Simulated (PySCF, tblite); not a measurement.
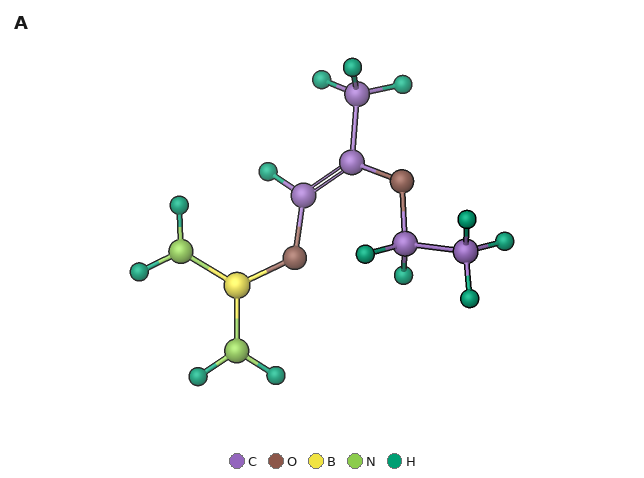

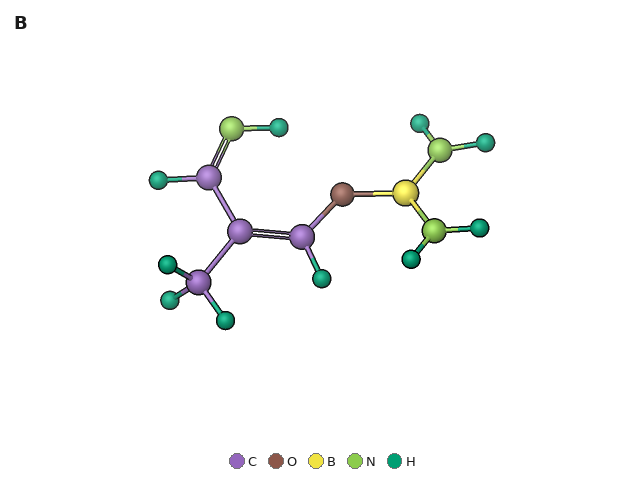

Two related species, optimised with GFN2-xTB; properties computed with PySCF 2.14.0. Both: charge 0, singlet.

Identify both.

A is C5H13BN2O2 (CCO/C(C)=C\OB(N)N), B is C4H10BN3O ([H]/N=C\C(C)=C/OB(N)N).

Compare them. With PBE0/pcSseg-1: dipole moment (D), HOMO–LUMO gap (eV), HOMO energy (Kohn–Sham orbital) (eV), shielding of B (ppm), Hirshfeld charge of B (e), IAO charge of B (e). With GFN2-xTB: mean B–N length (Å), mean B–O length (Å).

```tsv
quantity	A	B
dipole moment (D)	2.28	4.85
HOMO–LUMO gap (eV)	6.82	5.70
HOMO energy (Kohn–Sham orbital) (eV)	−5.61	−6.40
shielding of B (ppm)	80.8	80.3
Hirshfeld charge of B (e)	0.21	0.22
IAO charge of B (e)	0.44	0.44
mean B–N length (Å)	1.413	1.408
mean B–O length (Å)	1.377	1.389
```

Each is one conformer, and GFN2-xTB frequency runs at these geometries show minima.

The geometry is semi-empirical. Around B such bond lengths and angles can be off by a tenth of an ångström or more and by several degrees, and values that hang on the shape move with them.

Wall times with 19 to 23 atoms in the input: PBE0/pcSseg-1 NMR shielding in PySCF (2 runs), 37 to 48 s each. They ran on one thread of Arm Neoverse V2. The hosts were shared with other jobs, which can slow a run.
